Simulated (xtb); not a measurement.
# GFN-FF (ALPB benzene, hydrogen mass 1 u, md dump 5 fs, md temperature 500 K, md time 0.1 ps) run of C2H4BFSi (SMILES C#CB[SiH2]F)

We compute a short trajectory of C2H4BFSi. 

The calculation is run with xtb 6.7.1.

5 further runs of the same task are left out: 5 set aside as unsound or not needed.

## Step 1: The system as given

C2H4BFSi has 9 atoms, charge 0, and is taken as a singlet. SMILES: `C#CB[SiH2]F`. Geometry: relaxed at GFN2-xTB. This is one conformer, not always the lowest. The run starts from this shape.

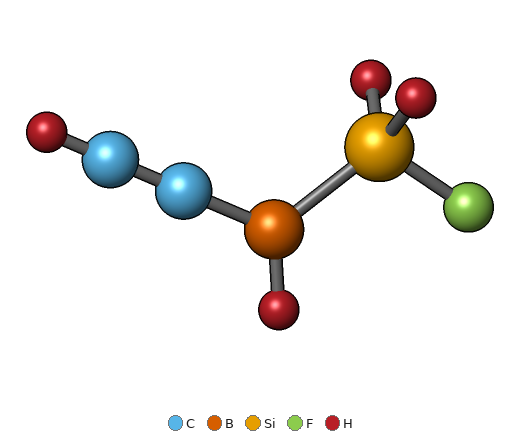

Viewed from a chosen angle; carbon blue, boron orange, silicon amber, fluorine green, hydrogen red.

## Step 2: Molecular dynamics at GFN-FF (ALPB benzene, hydrogen mass 1 u, md dump 5 fs, md temperature 500 K, md time 0.1 ps)

.CHRG reads:

```
0
```

.UHF reads:

```
0
```

xtb.inp reads:

```
$md
   temp=500
   time=0.1
   step=1
   dump=5
   hmass=1
   shake=0
$end
```

geo.gen reads:

```
9 C
 C B Si F H
   1  1      2.06618000      1.31548000      0.82449000
   2  1      1.24399000      0.80000000      0.10414000
   3  2      0.22885000      0.15850000     -0.78126000
   4  3     -1.27615000     -0.82355000     -0.00313000
   5  4     -2.22573000     -1.40052000     -1.19125000
   6  5      2.77940000      1.76814000      1.45202000
   7  5      0.37287000      0.27336000     -1.94085000
   8  5     -0.95637000     -2.04493000      0.74364000
   9  5     -2.23305000     -0.04648000      0.79221000
```

On the command line:

```
$ xtb geo.gen --gfnff --input xtb.inp --alpb benzene --md > out.txt 2> xtb.err
```

Standard output:

```text
* xtb version 6.7.1
[...]
      * Solvation model:               ALPB
        Solvent                        benzene
[...]
        Solvent mass                       7.8110E+01 g/mol
[...]
         ::                     SUMMARY                     ::
         :::::::::::::::::::::::::::::::::::::::::::::::::::::
         :: total energy              -1.311318770683 Eh    ::
         :: total w/o Gsolv           -1.302597364499 Eh    ::
         :: total w/o Gsasa/hb        -1.306545736045 Eh    ::
         :: gradient norm              0.034537080918 Eh/a0 ::
         ::.................................................::
         :: bond energy               -1.336278034746 Eh    ::
         :: angle energy               0.006900523592 Eh    ::
         :: torsion energy             0.000020086218 Eh    ::
         :: repulsion energy           0.062715470049 Eh    ::
         :: electrostat energy        -0.032650380675 Eh    ::
         :: dispersion energy         -0.003586370599 Eh    ::
         :: HB energy                 -0.000000176123 Eh    ::
         :: XB energy                  0.000000000000 Eh    ::
         :: bonded atm energy          0.000281517786 Eh    ::
         :: external energy            0.000000000000 Eh    ::
[...]
molecular dipole:
                 x           y           z       tot (Debye)
 q only:        1.031       0.640       0.856       3.776
           -------------------------------------------------
          | TOTAL ENERGY               -1.311318770683 Eh   |
          | GRADIENT NORM               0.034537080918 Eh/α |
           -------------------------------------------------
           -------------------------------------------------
[...]
[WARNING] Runtime exception occurred
-1- gfnff_setup: Could not read topology file.
########################################################################
[...]
```

Standard error:

```text
normal termination of xtb
```

Wall time 0.029 s (1 thread of Intel Xeon 6975P-C (Granite Rapids), shared host).

Steps, from the record of the run:

```
step  potential energy change (eV)
   0                        0.0000
   1                        0.3273
   2                        0.7543
   3                        0.7168
   4                        0.6828
   5                        0.5493
   6                        0.2557
   7                        0.3868
   8                        0.5258
   9                        0.7107
  10                        0.8256
  11                        0.4991
  12                        0.3320
  13                        0.5725
  14                        0.6221
  15                        0.5932
  16                        0.4859
  17                        0.3810
  18                        0.5021
  19                        0.4997
```

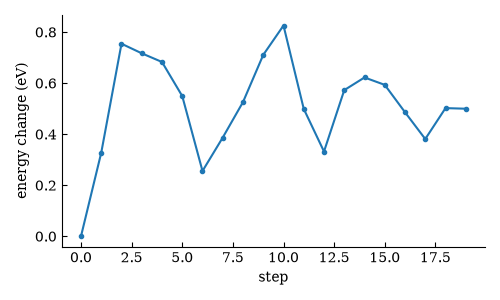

Energy along the run.

## Step 3: What came out

At GFN-FF (ALPB benzene, hydrogen mass 1 u, md dump 5 fs, md temperature 500 K, md time 0.1 ps):

```
                          quantity        value
potential energy of the last frame  -1.29295 Eh
```
